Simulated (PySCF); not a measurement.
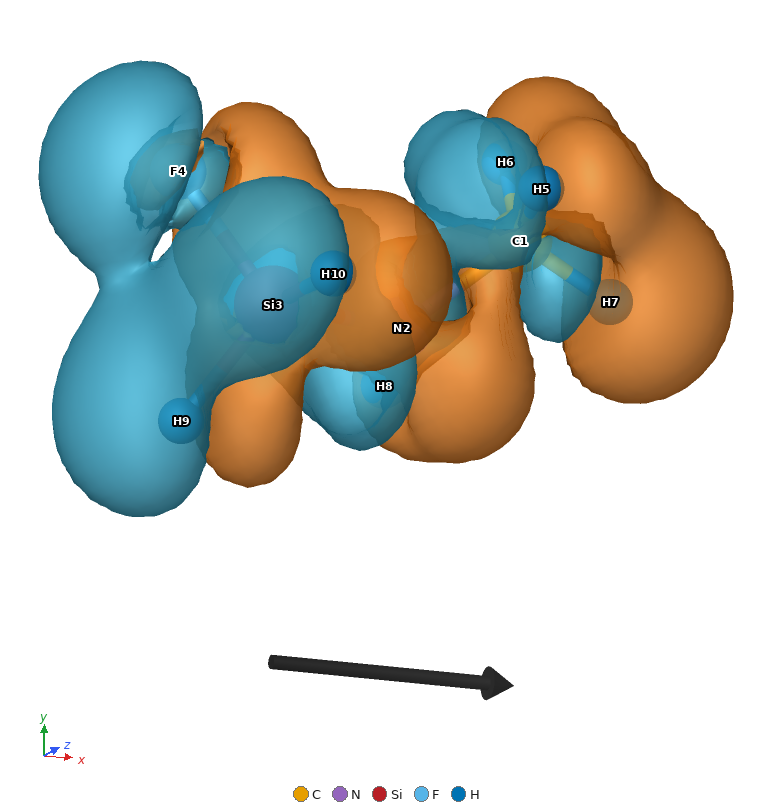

CH₆FNSi, SMILES `CN[SiH2]F`. Change of the electron density in a uniform field of 0.26 V/Å along +x (arrow), surfaces at ±0.001 e/Å³ (light blue: gain, orange: loss).

Computed with PySCF, CAM-B3LYP/aug-cc-pVDZ, geometry: GFN2-xTB. No frequency check shows the geometry to be a minimum.

The field was applied in both directions; the picture shows the one opposite to the script's first.

Question: How large is the response?

Answer: The induced dipole is 0.68 D (along the field); α along this axis, from the fields in both directions, is 54 bohr³ (7.9 Å³).

The PySCF run behind this (10 atoms in its input) took 47 s (wall time) on one thread of Arm Neoverse V1. The host was shared, so the time is rough.
